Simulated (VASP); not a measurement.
# Electron bands of 1T-ZrSe₂ monolayer

1T-ZrSe₂ monolayer, a = 3.751 Å in the plane. The plot shows bands taken from a PBE calculation with spin–orbit coupling by VASP (a plane-wave cutoff of 350 eV and 9 × 9 × 1 k-points). Dots are the computed points. Zero is the top of the valence band.

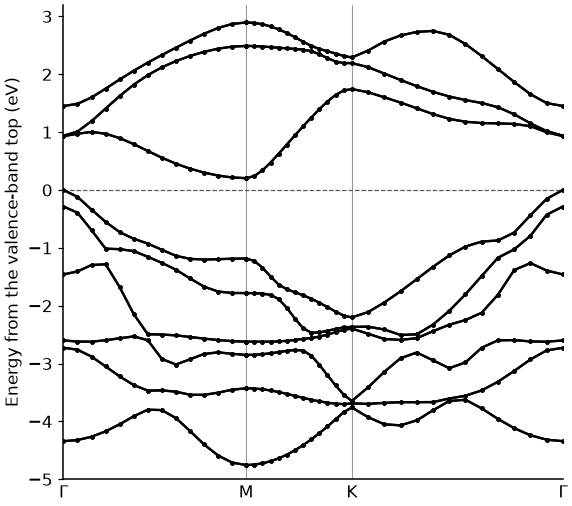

**Where on the path is the highest filled state?** At Γ.

**Where does the lowest empty state lie?** At M.

**Is the gap on this path direct, and how large is it?** Indirect, 0.20 eV; the smallest vertical gap is 0.93 eV.

PBE as a rule gives too small a gap, so the measured one is probably larger.

Run time: 2.6 min on 4 MPI ranks of Intel Xeon Platinum 8259CL at 2.50GHz (Skylake/Cascade Lake), shared host (VASP, SCF and bands, PBE+D3(BJ), spin-orbit, ZrSe2, 3 atoms, k-mesh 9×9×1, cutoff 350 eV).
